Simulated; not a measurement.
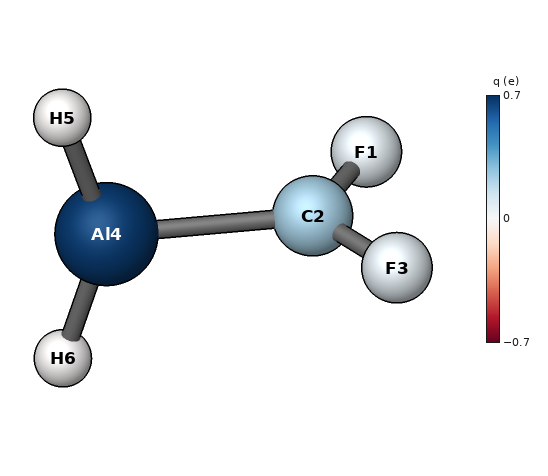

Atoms are coloured by their Mulliken charges. The species has charge +1 and is a spin singlet. Computed geometry: PBE-D4/def2-SVP optimisation. No frequency run is at hand to confirm it as a minimum. Properties computed with RKS PBE-D4/def2-SVP.

List the Mulliken charges.

| atom | value (e) |
| --- | --- |
| F1 | 0.06 |
| C2 | 0.23 |
| F3 | 0.06 |
| Al4 | 0.66 |
| H5 | −0.01 |
| H6 | −0.01 |

Mulliken values depend strongly on the basis set and can even reverse the polarity of a bond.

Time and hardware: the run behind this (6 atoms in its input) needed 32 s (wall time) on 2 threads of Intel Xeon Platinum 8488C. The host was shared, and the program was a development build.
